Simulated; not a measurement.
**YbS: density, localisation and related maps**

The calculation's input:

```
crystal:
  lattice:
    - [0.0, 2.8458097813, 2.8458097813]
    - [2.8458097813, 0.0, 2.8458097813]
    - [2.8458097813, 2.8458097813, 0.0]
  atoms:
    - { symbol: Yb, position: [0.0, 0.0, 0.0] }
    - { symbol: S, position: [0.5, 0.5, 0.5] }
basis:
  ecutwfc: 420
kpoints:
  mp_grid: { grid: [14, 14, 14] }
hamiltonian:
  xc: pbe
scf:
  occupations: { method: gaussian, width: 0.1 }
output:
  forces: true
  stress: true
  eigenvalues: true
  write_density: true
  write_potential: true
  elf: true
  volumetric_format: npy
```

Launched as:

```sh
dft run input.yaml --threads 1 --pin off --max-ram 2560MiB --backend cpu --events-out ev --progress --plain --runs-dir out
```

Below, planes, directions and counts refer to the conventional cell (a = 5.69 Å, b = 5.69 Å, c = 5.69 Å, α = 90.00°, β = 90.00°, γ = 90.00°).

Space group Fm-3m; a generated structure, not necessarily the stable one; changed on purpose from its base cell (volume × 1.06); computed pressure about −3 GPa in this cell; computed without spin polarisation; no Hubbard U on the f states and no spin–orbit coupling.

Theory: DFT PBE, scalar-relativistic, plane waves, PAW.

The density is the valence pseudo-density of a PAW calculation; it isn't the true density close to the nuclei.

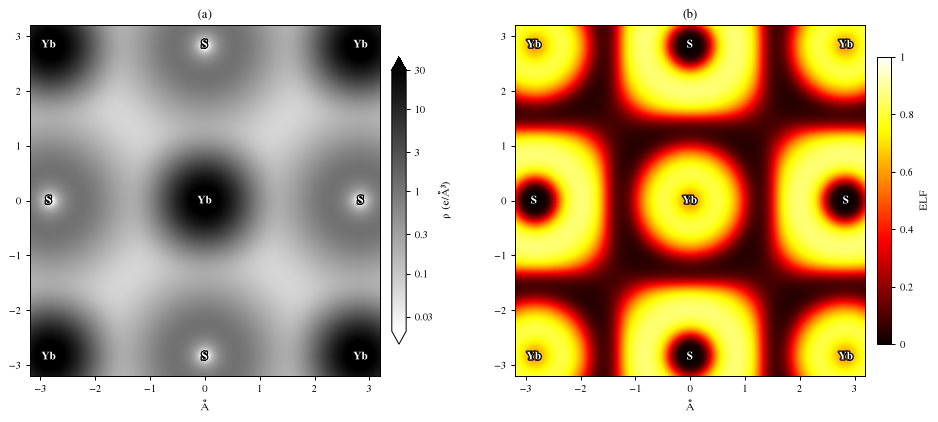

Figure 1. (a) valence charge density (pseudo); (b) ELF on the (001) plane of the conventional cell.

### Read the bonding off the picture.

- Atoms in the plane: Yb and S.
- Yb–S (2.85 Å): ρ is about 0.23 e/Å³ halfway; the ELF peaks at about 0.85 in the valence shell of S, 0.9 Å from its nucleus, and drops to about 0.10 between the two atoms (no shared electron pair shows on this line).
- Between the atoms the lowest density in this plane is 0.07 e/Å³.
- The features right at Yb lie inside the PAW spheres, where the map follows smoothed inner orbitals and isn't to be read closely.

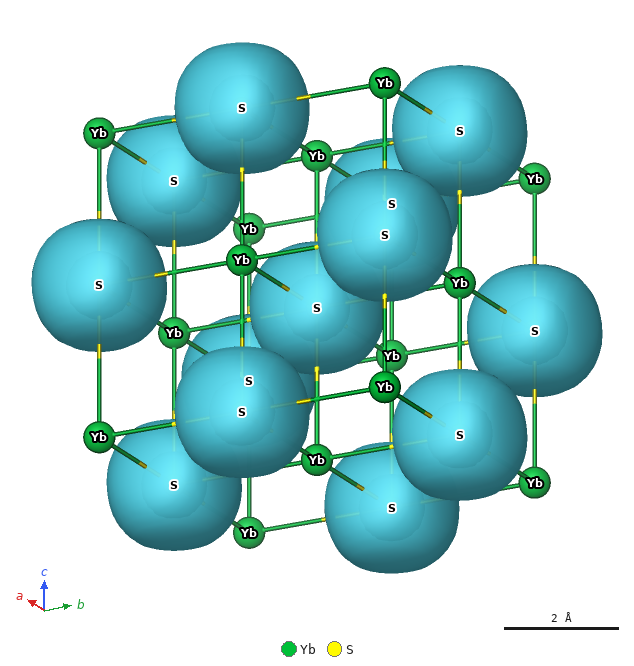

Figure 2. Isosurface of the electron localisation function at 0.75 (cyan), seen at an oblique angle. Core shells and regions of very low density are left out. Sticks mark near contacts.

### Identify the bonds, lone pairs and shells in this picture.

At this value the surface marks out four regions wrapped around S (the valence shell of each), counted in one cell of 8 atoms. Regions shared between cells count once.

### Does the calculation make it a metal, or give it a gap?

It is metallic or semimetallic at this level of theory: no gap opens; semilocal functionals without U, or without the true magnetic order, often close the gap of such compounds.

Timing: the PBE single point behind this (2 atoms in its input) took 8.1 s (wall time) on one thread of Arm Neoverse V1, with a peak memory of 0.37 GiB. The host was shared with other jobs. The program was a development build.
